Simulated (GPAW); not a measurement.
# A Sn chain with an H atom bridging one bond: relaxation, then transmission at several levels

Aim: the conductance of a Sn chain with an H atom bridging one bond after relaxation, and whether geometry, basis or functional moves it most.

Program: GPAW 26.7.0. Level of theory: GPAW LCAO, PAW setups; relaxation of the junction within the symmetry of its start, lead ends held, in the first sound run; inputs show where later runs differ. Results are calculated unless marked as measured.

### Step 1. Set-up

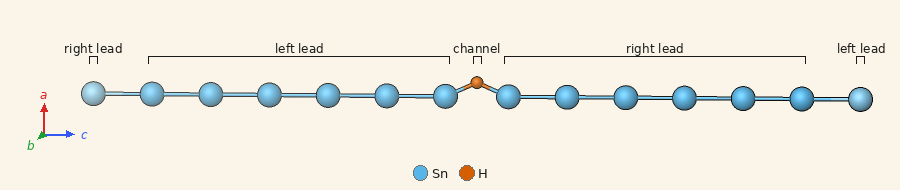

The cell as given, from the side, with the c axis across the page (tin blue, hydrogen orange). Some periodic images of atoms are drawn too.

The cell holds 13 atoms: 12 Sn and 1 H. Its edges and angles: a = 9.000 Å, b = 9.000 Å, c = 33.200 Å, α = 90.0°, β = 90.0°, γ = 90.0°. Regions: left lead, 6 atoms (6 Sn); channel, 1 atom (1 H); right lead, 6 atoms (6 Sn). Vacuum lies along a and b. The structure is stacked along c, and the current runs across the ab planes.

Structure file:

```cif
data_structure
_symmetry_space_group_name_H-M 'P 1'
_symmetry_Int_Tables_number 1
_cell_length_a 9.0000
_cell_length_b 9.0000
_cell_length_c 33.2000
_cell_angle_alpha 90.000
_cell_angle_beta 90.000
_cell_angle_gamma 90.000
_cell_volume 2689.20
loop_
_atom_site_label
_atom_site_type_symbol
_atom_site_fract_x
_atom_site_fract_y
_atom_site_fract_z
_atom_site_occupancy
Sn1 Sn 0.50000 0.50000 0.04142 1
Sn2 Sn 0.50000 0.50000 0.12425 1
Sn3 Sn 0.50000 0.50000 0.20708 1
Sn4 Sn 0.50000 0.50000 0.28991 1
Sn5 Sn 0.50000 0.50000 0.37274 1
Sn6 Sn 0.50000 0.50000 0.45557 1
H7 H 0.57264 0.50000 0.50000 1
Sn8 Sn 0.50000 0.50000 0.54443 1
Sn9 Sn 0.50000 0.50000 0.62726 1
Sn10 Sn 0.50000 0.50000 0.71009 1
Sn11 Sn 0.50000 0.50000 0.79292 1
Sn12 Sn 0.50000 0.50000 0.87575 1
Sn13 Sn 0.50000 0.50000 0.95858 1
```

### Step 2. Relaxation

Transmission follows bond lengths closely, so the atoms between the held lead ends are relaxed first, within whatever symmetry the start has.

Input file run.py:

```python
import json
from ase import Atoms
from ase.constraints import FixAtoms
from ase.optimize import BFGS
from gpaw import GPAW, FermiDirac

device = Atoms(
    ['Sn', 'Sn', 'Sn', 'Sn', 'Sn', 'Sn', 'H', 'Sn', 'Sn', 'Sn', 'Sn', 'Sn', 'Sn'],
    positions=[
        [4.50000, 4.50000, 1.37500],
        [4.50000, 4.50000, 4.12500],
        [4.50000, 4.50000, 6.87500],
        [4.50000, 4.50000, 9.62500],
        [4.50000, 4.50000, 12.37500],
        [4.50000, 4.50000, 15.12500],
        [5.15378, 4.50000, 16.60000],
        [4.50000, 4.50000, 18.07500],
        [4.50000, 4.50000, 20.82500],
        [4.50000, 4.50000, 23.57500],
        [4.50000, 4.50000, 26.32500],
        [4.50000, 4.50000, 29.07500],
        [4.50000, 4.50000, 31.82500]],
    cell=[[9.0, 0.0, 0.0], [0.0, 9.0, 0.0], [0.0, 0.0, 33.2]],
    pbc=True)

device.set_constraint(FixAtoms([0, 1, 2, 3, 4, 8, 9, 10, 11, 12]))
device.calc = GPAW(mode='lcao', basis='dzp', xc='PBE', h=0.18,
                   kpts={'size': (1, 1, 3), 'gamma': True},
                   symmetry={'tolerance': 1e-3, 'extra_ids': [1, 1, 1, 1, 1, 0, 0, 0, 1, 1, 1, 1, 1]},
                   occupations=FermiDirac(0.1), maxiter=250,
                   mixer=dict(beta=0.1, nmaxold=8, weight=100.0),
                   convergence=dict(density=0.0001), txt='relax.txt')
path = []
opt = BFGS(device, maxstep=0.15)
opt.attach(lambda: path.append((device.get_potential_energy(), device.positions.tolist(), device.get_forces().tolist())))
relaxed = bool(opt.run(fmax=0.05, steps=50))
json.dump(dict(relaxed=relaxed, path=path, positions=device.positions.tolist(), moments=device.get_magnetic_moments().tolist(),
               forces=device.get_forces(apply_constraint=False).tolist()), open('result.json', 'w'))
```

Run with:

```
> OMP_NUM_THREADS=1 OPENBLAS_NUM_THREADS=1 python run.py
```

The log of the run:

```text
Step          Energy          fmax
BFGS:    0      -29.195039        3.762849
BFGS:    1      -29.636155        2.934296
BFGS:    2      -30.164830        1.372570
BFGS:    3      -30.283932        1.332851
BFGS:    4      -30.428055        1.606426
BFGS:    5      -30.575159        1.539075
BFGS:    6      -30.721795        1.118571
BFGS:    7      -30.826329        0.667433
BFGS:    8      -30.880684        0.262951
BFGS:    9      -30.885313        0.088760
BFGS:   10      -30.885677        0.090011
BFGS:   11      -30.885982        0.116584
BFGS:   12      -30.886815        0.103763
BFGS:   13      -30.886279        0.218028
BFGS:   14      -30.890378        0.109524
BFGS:   15      -30.895336        0.074241
BFGS:   16      -30.918903        0.322152
BFGS:   17      -30.939018        0.568387
BFGS:   18      -30.958366        0.731189
BFGS:   19      -30.980712        0.775551
BFGS:   20      -31.006825        0.684329
BFGS:   21      -31.033260        0.465254
BFGS:   22      -31.050049        0.174178
BFGS:   23      -31.053356        0.038103
```

It took 14 min on 1 thread of Arm Neoverse V1, shared host; peak memory 1.5 GiB.

Relaxation path (22 of 24):

```
step  energy less that of the first step (eV)  largest force (eV/Å)
   1                                   0.0000                3.7628
   2                                  -0.4403                2.9343
   3                                  -0.9675                1.3726
   4                                  -1.0858                1.3329
   5                                  -1.2285                1.6064
   6                                  -1.3743                1.5391
   8                                  -1.6264                0.6674
   9                                  -1.6818                0.2630
  10                                  -1.6862                0.0888
  11                                  -1.6866                0.0900
  12                                  -1.6870                0.1166
  13                                  -1.6878                0.1038
  14                                  -1.6871                0.2180
  15                                  -1.6913                0.1095
  16                                  -1.6963                0.0742
  17                                  -1.7199                0.3222
  19                                  -1.7574                0.7312
  20                                  -1.7780                0.7756
  21                                  -1.8020                0.6843
  22                                  -1.8263                0.4653
  23                                  -1.8424                0.1742
  24                                  -1.8455                0.0381
```

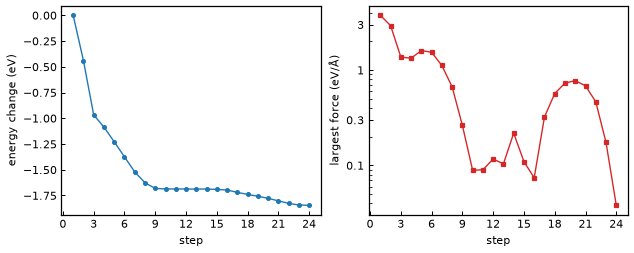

Energy and largest force along the relaxation.

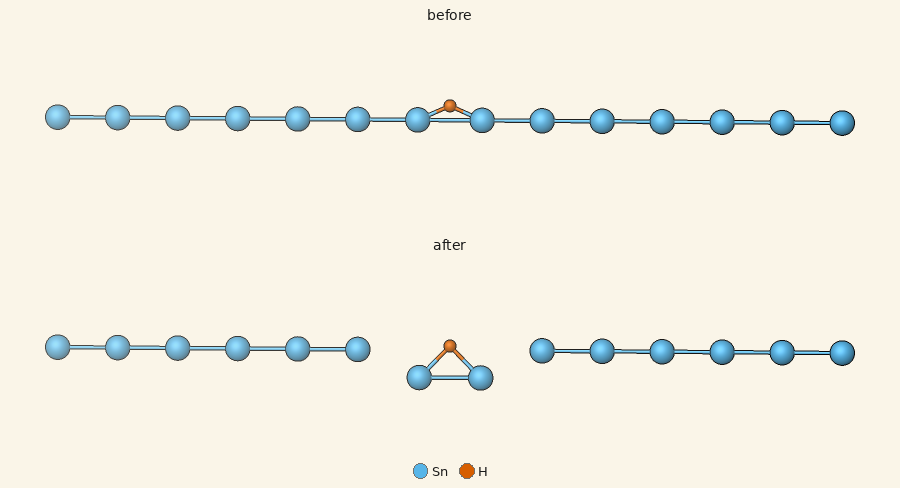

Before and after, at one scale.

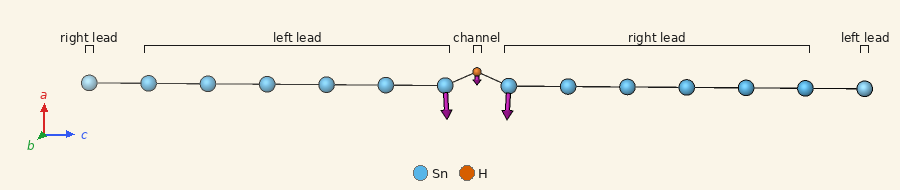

Displacements in the relaxation, scaled; the longest in the cell stands for 1.27 Å. Some periodic images of atoms are drawn too.

The atoms that moved most (Å):

```
atom      dx     dy      dz  length
 Sn8  -1.263  0.000  -0.069   1.265
 Sn6  -1.263  0.000   0.069   1.265
  H7  -0.468  0.000   0.000   0.468
```

The relaxation lowered the energy of the cell by 1.85 eV (energies extrapolated to zero smearing; the optimiser's log prints free energies). The largest force left on a free atom is 0.038 eV/Å.

### Step 3. GPAW, dzp

The script solves lead and junction separately, takes H and S in the orbital basis, and joins semi-infinite leads through their self-energies; the dzp basis is the working standard.

This step: GPAW LCAO, PAW setups; Landauer transmission from Green's functions with principal layers (ASE), zero bias (GPAW 26.7.0).

Input file run.py:

```python
import json
import numpy as np
from ase import Atoms
from ase.transport.calculators import TransportCalculator
from gpaw import GPAW, FermiDirac
from gpaw.lcao.tools import get_lcao_hamiltonian
from scipy.linalg import eigh

# The junction with lead layers at both ends, along the third cell vector
device = Atoms(
    ['Sn', 'Sn', 'Sn', 'Sn', 'Sn', 'Sn', 'H', 'Sn', 'Sn', 'Sn', 'Sn', 'Sn', 'Sn'],
    positions=[
        [4.50000, 4.50000, 1.37500],
        [4.50000, 4.50000, 4.12500],
        [4.50000, 4.50000, 6.87500],
        [4.50000, 4.50000, 9.62500],
        [4.50000, 4.50000, 12.37500],
        [3.23664, 4.50000, 15.19417],
        [4.68533, 4.50000, 16.60000],
        [3.23664, 4.50000, 18.00583],
        [4.50000, 4.50000, 20.82500],
        [4.50000, 4.50000, 23.57500],
        [4.50000, 4.50000, 26.32500],
        [4.50000, 4.50000, 29.07500],
        [4.50000, 4.50000, 31.82500]],
    cell=[[9.0, 0.0, 0.0], [0.0, 9.0, 0.0], [0.0, 0.0, 33.2]],
    pbc=True)

# One principal layer of the lead: the first 3 atoms of the device
lead = Atoms(
    ['Sn', 'Sn', 'Sn'],
    positions=[
        [4.50000, 4.50000, 1.37500],
        [4.50000, 4.50000, 4.12500],
        [4.50000, 4.50000, 6.87500]],
    cell=[[9.0, 0.0, 0.0], [0.0, 9.0, 0.0], [0.0, 0.0, 8.25]],
    pbc=True)

settings = dict(mode='lcao', basis='dzp', xc='PBE', h=0.2,
                occupations=FermiDirac(0.1), maxiter=250,
                mixer=dict(beta=0.1, nmaxold=8, weight=100.0),
                convergence=dict(density=0.0001))
energies = np.arange(-2, 2 + 1e-9, 0.025)
eta = 0.0001
n1, n2 = 1, 1
# k and -k transmit alike, so half of the mesh across the current serves
mesh = [(i, j) for i in range(n1) for j in range(n2) if (i, j) <= (-i % n1, -j % n2)]
weights = np.array([1 if (i, j) == (-i % n1, -j % n2) else 2 for i, j in mesh]) / (n1 * n2)

# [... helper functions left out ...]
fermi_lead = ground_state(lead, (1, 1, 14), 'lead.txt')
fermi_device = ground_state(device, (1, 1, 3), 'device.txt')
# [... loop over the mesh left out, but for ...]
        # Shift the lead onto the potential of the device's first layer
        shift = ((H[:, 0, 0] - H0[:, 0, 0]) / S0[0, 0]).real.mean()
# [...]
kT = 8.617333e-5 * 300
bias = [0.1, 0.2, 0.5, 1.0, 1.5, 2.0]
# [... integrals and printing left out ...]
```

The log of the run:

```text
basis functions: device 281, principal layer 69
Fermi level: lead -2.9469 eV, device -2.8726 eV; lead shifted by 0.0019 eV
largest coupling past the next layer 3.84e-07 eV, largest misfit of the first layer 0.048 eV
  E-E_F (eV)   T (one spin)  [channel counts left out]
    -2.000    5.0810e-01
    -1.975    5.2071e-01
    -1.950    5.3306e-01
    -1.925    5.4516e-01
    -1.900    5.5706e-01
    -1.875    5.6875e-01
    -1.850    5.8026e-01
    -1.825    5.9161e-01
    -1.800    6.0281e-01
    -1.775    6.1388e-01
    -1.750    6.2483e-01
    -1.725    6.3566e-01
    -1.700    6.4640e-01
    -1.675    6.5705e-01
    -1.650    6.6762e-01
    -1.625    6.7811e-01
[...]
1.825    2.4716e+00
     1.850    2.4373e+00
     1.875    2.4020e+00
     1.900    2.3661e+00
     1.925    2.3295e+00
     1.950    2.2926e+00
     1.975    2.2553e+00
     2.000    2.2178e+00
conductance at 300 K: 1.9217 G0 a cell; thermopower 0.3566 uV/K
current from the zero-bias T(E) at 0.1 V: 14.885 uA
current from the zero-bias T(E) at 0.2 V: 29.746 uA
current from the zero-bias T(E) at 0.5 V: 74.03 uA
current from the zero-bias T(E) at 1.0 V: 147.47 uA
current from the zero-bias T(E) at 1.5 V: 217.6 uA
current from the zero-bias T(E) at 2.0 V: 276.3 uA
```

Run time: 84 s. Hardware: 1 thread; peak memory 1.1 GiB.

Numbers from this step:

* conductance: 1.922 G₀
* largest coupling past the next principal layer: 3.84e-7 eV
* largest misfit of the first principal layer: 0.04759 eV
* shift that aligns the lead: 0.001866 eV
* basis functions of the junction: 281
* basis functions of a principal layer: 69
* transmission at the Fermi level (one spin): 1.923

One spin. The transmission, zone mean by energy, zero at the Fermi level:

```
energy (eV)  transmission, zone mean
     -2.000                    0.508
     -1.800                    0.603
     -1.600                    0.689
     -1.400                    0.770
     -1.200                    0.849
     -1.000                    0.925
     -0.800                     1.02
     -0.600                     1.96
     -0.525                     2.02
     -0.400                     1.97
     -0.200                     1.92
      0.000                     1.92
      0.200                     1.88
      0.400                     1.82
      0.600                     1.82
      0.800                     1.93
      1.000                     2.16
      1.200                     2.48
      1.400                     2.72
      1.475                     2.75
      1.600                     2.71
      1.800                     2.50
      2.000                     2.22
```

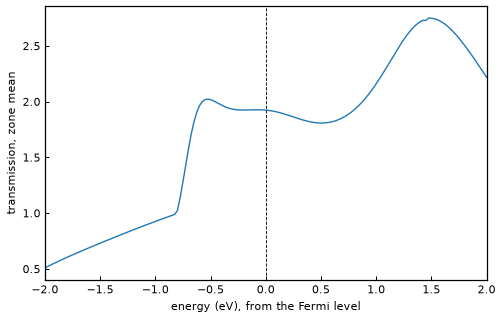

Transmission, zone mean against energy.

Not self-consistent under bias; the bias window is split evenly. Table of current through one cell, from the zero-bias transmission by bias:

```
bias (V)  current through one cell, from the zero-bias transmission (μA)
   0.100                                                            14.9
   0.200                                                            29.7
   0.500                                                            74.0
   1.000                                                             147
   1.500                                                             218
   2.000                                                             276
```

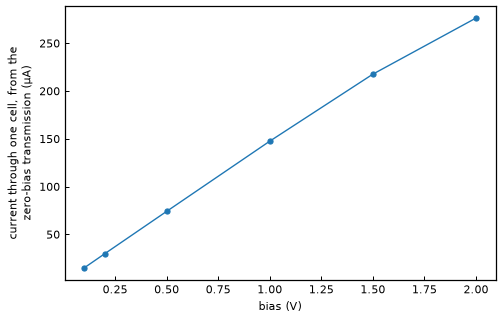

Current through one cell, from the zero-bias transmission against bias.

Table of transmission of the three most open eigenchannels by energy, zero at the Fermi level:

```
energy (eV)  channel 1  channel 2  channel 3
     -2.000      0.508          0          0
     -1.800      0.603          0          0
     -1.600      0.689          0          0
     -1.400      0.770          0          0
     -1.200      0.849          0          0
     -1.000      0.925          0          0
     -0.800      0.998     0.0233     8.7e-4
     -0.600      0.996      0.944     0.0232
     -0.400      0.992      0.928     0.0476
     -0.200      0.989      0.854     0.0803
      0.000      0.991      0.820      0.112
      0.200      0.995      0.748      0.136
      0.400      0.996      0.661      0.162
      0.600      0.996      0.614      0.209
      0.800      0.997      0.631      0.298
      1.000      0.999      0.709      0.451
      1.200      0.997      0.828      0.655
      1.400      0.958      0.943      0.815
      1.600      0.998      0.885      0.826
      1.800      0.955      0.909      0.640
      2.000      0.917      0.823      0.479
```

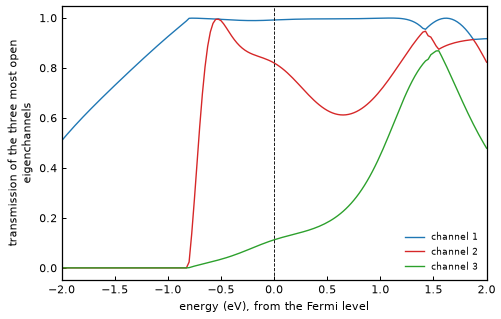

Transmission of the three most open eigenchannels, plotted against energy.

Couplings past the next layer reach 3.8e-7 eV, small enough to drop; the matrix elements of the cell's first layer differ from the bulk lead's by up to 0.048 eV. That layer keeps its own values in the calculation, and only beyond it is the lead taken as perfect. The Fermi levels of lead and junction count from different zeros of potential, one for each periodic cell; with both set to zero, the small remaining shift is what aligns them. By hand: G = 1.922 × 77.48 μS = 149 μS, a resistance of 6.72 kΩ; at 0.1 V a linear junction would pass 14.9 μA, and the integral over the bias window gives 14.9 μA.

(Part 1 of 3 ends here.)

[Logs are printed without paths, hosts, clocks, repeated set-up lines and the standing remarks that a program may print on its own settings, such as how far it seeks lower states.]

[Hosts, paths, dates, database ids (printed as entryN), source tags and the programs' standing remarks are cut or masked in the printed files.]
